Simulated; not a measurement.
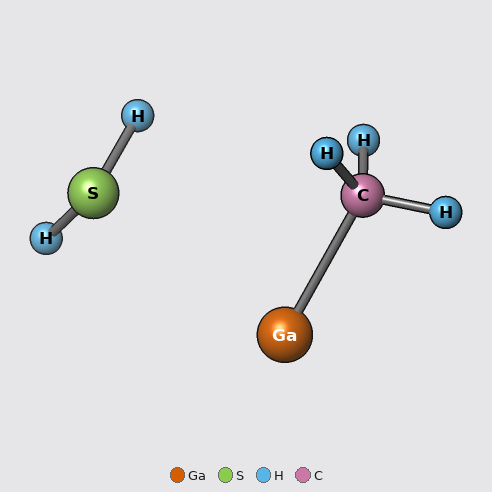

Rendered structure (ball-and-stick style).

Computed geometry: PBE0-D4/def2-TZVP optimisation.

What is the molecular formula?

CH₅GaS, 8 atoms: 1 carbon, 5 hydrogen, 1 gallium and 1 sulfur. Judged by distances it falls into 2 fragments: CH3Ga, H2S.

How many sets of symmetry-equivalent atoms are there?

8: 1 Ga, 1 S, 1 H, 1 C, 1 H, 1 H, 1 H, 1 H.

What is the point group of this geometry?

C1.

How many bonds of each kind are drawn?

3 C–H, 2 S–H, 1 C–Ga. Sticks follow a distance rule.

Cost: the PBE0-D4/def2-TZVP run behind this (8 atoms in its input) needed 47 s (wall time) on 4 threads of Arm Neoverse V1. The host was shared, and the program was a development build.
